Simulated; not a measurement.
# Layer-resolved density of states of 1T-SiSe₂ monolayer

The density of states of 1T-SiSe₂ monolayer, projected onto the atoms of each layer (PBE-D3(BJ), 18 × 18 k-points in the plane). Symbols along the top name the layers, the dashed line is the valence edge. The brightest or darkest 1 % of values share one colour.

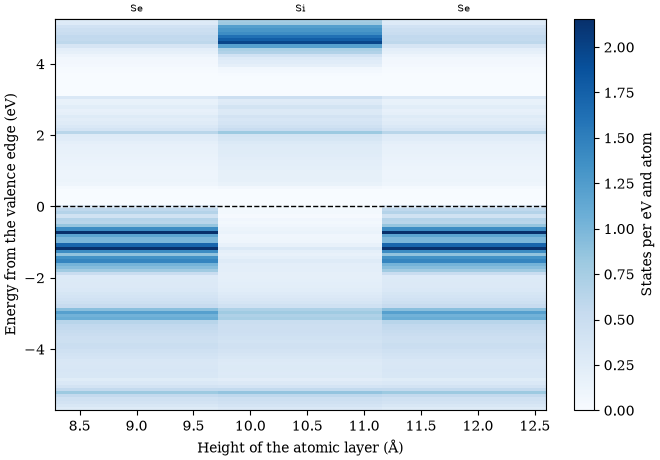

On this mesh of k-points the gap is 0.46 eV, and no layer has states in it. In the top 1 eV of the valence band the Se layers at 9.0 and 11.9 Å have the most states per atom (0.93 per eV), in the lowest 1 eV of the conduction band the Si layer at 10.4 Å (0.17). The sheet is a model: the run doesn't tell whether it can be made.

Unless a measurement is named, the values are calculated.

Cost of the run (SCF, bands and DOS, PBE-D3(BJ), SiSe2, 3 atoms, k-mesh 18×18×1, cutoff 420 eV): 13 s of wall time on 2 threads of Arm Neoverse V2, shared host.
